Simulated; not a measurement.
# Ionisation potential and electron affinity of PtSe2/PtSe2 (1T bilayer), part 2 of 2

Wanted: ionisation potential and electron affinity of PtSe2/PtSe2 (1T bilayer) from density functionals and G0W0.

Density functionals and G0W0, plane waves, PAW, Coulomb interaction cut off across the vacuum. Known limits of the many-body steps: not at the basis limit; coarse mesh for a sheet; no spin polarisation; d states lean on the start; no spin-orbit coupling.

So far. Step 2 (PBE, 6×6×1 mesh): The gap is indirect, with the least direct gap 0.19 eV higher. Step 3 (HSE06, 6×6×1 mesh): The gap stands +0.57 eV against PBE.

### Step 4. G0W0@PBE, 373 bands, 6×6×1 mesh

Now the one-shot GW correction: screening in the RPA, then the self-energy of the levels asked for. This step takes PAW set soft_1 files.

This step: G0W0 on PBE, plane waves, PAW; PAW set soft_1.

Input file input.yaml:

```yaml
crystal:
  lattice:
    - [3.7100968626, 0.0, 0.0]
    - [-1.8550484313, 3.2130381335, 0.0]
    - [0.0, 0.0, 40.9]
  atoms:
    - { symbol: Pt, position: [0.0, 0.0, 0.4244018196] }
    - { symbol: Se, position: [0.3333333333, 0.6666666667, 0.4566401217] }
    - { symbol: Se, position: [0.6666666667, 0.3333333333, 0.3920649557] }
    - { symbol: Pt, position: [0.6666666667, 0.3333333333, 0.5755981804] }
    - { symbol: Se, position: [0.0, 0.0, 0.6079350443] }
    - { symbol: Se, position: [0.3333333333, 0.6666666667, 0.5433598783] }
  periodic: [true, true, false]
kpoints:
  mp_grid: { grid: [6, 6, 1] }
hamiltonian:
  xc: pbe
  pseudopotentials: { kind: paw, paw: { folder: soft_1 } }
scf:
  occupations: { method: fixed }
gw:
  n_empty_bands: 323
  ecut_chi: 44
  qp_bands: [v2, c2]
  qp_kpoints: band_edges
  screening: { model: contour_deformation }
```

Run with:

```
$ dft run input.yaml --threads 3 --pin off --max-ram 92160MiB --backend cuda --events-out ev --progress --plain --runs-dir out --devices 1 --max-vram 13GiB
```

Numbers of over 12 decimals in the logs are rounded to 6 here.

What it wrote:

```text
GPUs: using 1 of 1 available (devices: 1).
[...]
GPU FFT provider: cuFFT
GPU libraries: cuBLAS 13.8.2, cuFFT 12.4.0, cuSOLVER 12.3.4
Crystal: 6 atoms, lattice volume = 487.556 Å³
Basis set: ecut = 420 eV, 9557 PW (Γ)
Bands: 60, of which v1, the nominal top of the filled ones, is band 50 counted from 1 (49 counted from 0)
Symmetry: 12 space group operations
[...]
k-points: 7 of 36
[...]
1    52     -3.9058   -16.2163    -2.4425   -19.3060  0.7224    -3.2373    -3.2586  root
[...]
6    49     -6.6561   -25.2111     3.7160   -21.4452  0.6907    -6.7062    -6.7061  root
     6    50     -6.4394   -24.9034     3.4281   -21.4719  0.6994    -6.4428    -6.4428  root
     6    51     -4.0798   -16.3367    -2.6620   -19.6632  0.7194    -3.3946    -3.4153  root
     6    52     -3.9105   -15.7819    -2.7501   -19.1786  0.7163    -3.2427    -3.2639  root
[key lines of the parts left out:]
SCF converged after 11 iterations
Free energy (F): -46928.081269 eV
Fermi energy:    -5.332252 eV
```

Elapsed: 38 s, on 1 × NVIDIA H100 80GB HBM3 (shared by 6 runs) with 3 threads of AMD EPYC 7R13 (Zen 3), shared host; peak memory 1.8 GiB; 60 s of CPU time.

This step gave:

```yaml
bands_summed: 373
plane_waves_in_the_screening_matrix: 285
g0w0_gap_on_the_mesh: 1.772 eV
k_of_the_valence_top: 0, 0.1667, 0
k_of_the_conduction_bottom: 0, 0.1667, 0
starting_gap_on_the_mesh: 1.198 eV
least_direct_g0w0_gap_on_the_computed_points: 1.772 eV
```

The gap on the mesh goes from 1.20 eV to 1.77 eV, a correction of +0.57 eV. Between the two edge states, bare exchange in place of the xc potential would open the gap by 4.60 eV, and correlation takes back 4.02 eV. The start differs from the 0.84 eV found before because this mesh misses an edge.

### Step 5. G0W0@PBE, 842 bands, 6×6×1 mesh

Bands and screening cutoff are moved together, since each hides the error of the other.

Edit input.yaml of step 4 so:

```diff
@@ -20,5 +20,6 @@
   occupations: { method: fixed }
+  convergence: { dr2_threshold: 1.0e-10 }
 gw:
-  n_empty_bands: 323
-  ecut_chi: 44
+  n_empty_bands: 792
+  ecut_chi: 80.0
   qp_bands: [v2, c2]
```

What it wrote:

```text
GPUs: using 1 of 1 available (devices: 1).
[...]
GPU FFT provider: cuFFT
GPU libraries: cuBLAS 13.8.2, cuFFT 12.4.0, cuSOLVER 12.3.4
Crystal: 6 atoms, lattice volume = 487.556 Å³
Basis set: ecut = 420 eV, 9557 PW (Γ)
Bands: 60, of which v1, the nominal top of the filled ones, is band 50 counted from 1 (49 counted from 0)
Symmetry: 12 space group operations
[...]
k-points: 7 of 36
[...]
1    52     -3.9058   -16.2163    -2.6889   -19.3060  0.7180    -3.4981    -3.5050  root
[...]
6    49     -6.6561   -25.2111     3.4707   -21.4452  0.6862    -6.9561    -6.9513  root
     6    50     -6.4393   -24.9034     3.1694   -21.4719  0.6945    -6.7046    -6.7014  root
     6    51     -4.0798   -16.3367    -2.9059   -19.6632  0.7150    -3.6520    -3.6593  root
     6    52     -3.9105   -15.7819    -2.9969   -19.1786  0.7118    -3.5038    -3.5108  root
[key lines of the parts left out:]
SCF converged after 14 iterations
Free energy (F): -46928.081269 eV
Fermi energy:    -5.332223 eV
```

It took 94 s on 1 × NVIDIA H100 80GB HBM3 (shared by 6 runs) with 3 threads; peak memory 3.1 GiB; 2.6 min of CPU time.

This step gave:

| Property | Result |
| --- | --- |
| bands summed | 842 |
| plane waves in the screening matrix | 809 |
| G0W0 gap on the mesh | 1.836 eV |
| k of the valence top | 0, 0.1667, 0 |
| k of the conduction bottom | 0, 0.1667, 0 |
| starting gap on the mesh | 1.198 eV |
| least direct G0W0 gap on the computed points | 1.836 eV |

Against the run with 6×6×1 mesh, 323 empty bands, screening to 44 eV, PAW set soft_1 files, the gap moves by +0.06 eV.

### Step 6. Edges on one scale

Energies in eV below the vacuum level of the top face. Times are wall times on 1 × NVIDIA H100 80GB HBM3 (shared by 6 runs) with 3 threads of AMD EPYC 7R13 (Zen 3), shared host, good to a factor of about two.

```
              level   mesh  ionisation potential  electron affinity  difference  time
                PBE  6×6×1                  5.30               4.47        0.84  15 s
              HSE06  6×6×1                  5.78               4.38        1.40  57 s
G0W0@PBE, 373 bands  6×6×1                  5.30               3.53        1.77  38 s
G0W0@PBE, 842 bands  6×6×1                  5.61               3.77        1.84  94 s
```

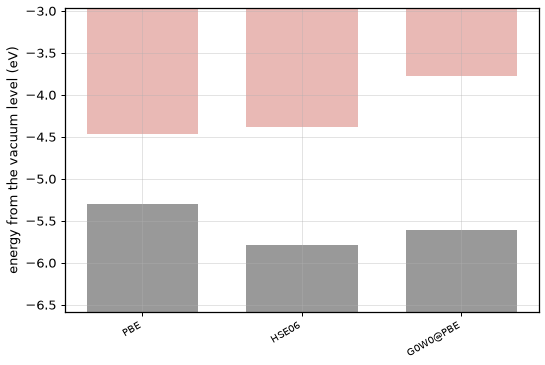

Valence (lower) and conduction (upper) bands against the vacuum level.

### Step 7. Summary of results

| Quantity | Value |
| --- | --- |
| PBE | IP 5.30 eV, EA 4.47 eV |
| HSE06 | IP 5.78 eV, EA 4.38 eV |
| G0W0@PBE, 842 bands (short of the band limit) | IP 5.61 eV, EA 3.77 eV |
| estimated G0W0 limit | IP 5.85 eV, EA 3.96 eV |
| known limits | not at the basis limit; coarse mesh for a sheet; no spin polarisation; d states lean on the start; no spin-orbit coupling |

In words: From 373 to 842 bands the ionisation potential grows by +0.31 eV while the gap changes by +0.06 eV. A line in one over the bands estimates limits of 5.85 eV and 3.96 eV. The 6×6×1 mesh misses a band edge: over a band path and the mesh of a run apart the PBE gap is 0.84 eV, so the G0W0 gap over the zone may lie about 0.36 eV below its value on the mesh. Absolute G0W0 levels, the valence edge above all, usually converge more slowly with bands than the gap, and all values hold for this one mesh. The mesh in the plane is coarse for a sheet; gap and any exciton binding can still move on denser ones. The runs have no spin polarisation. For a closed low-spin shell that is the natural state; where a d or f shell is open it is a constraint, and the gap is then not the crystal's own. With d states at the gap, one-shot GW leans hard on its start. The many-body steps are scalar-relativistic: spin-orbit coupling is not in them.

[Paths, hosts, dates, memory and timing lines, banners, echoed tables and standing remarks are left out of the program output.]

[Logs are printed without paths, hosts, clocks, repeated set-up lines and the standing remarks that a program may print on its own settings, such as how far it seeks lower states.]

[Runs of the session that timed out or met a known fault of the program may be left out.]

[Cells called generated may have been cut or substituted from an entry of the Crystallography Open Database or the Materials Project.]

[Hosts, paths, dates, database ids (printed as entryN), source tags and the programs' standing remarks are cut or masked in the printed files.]
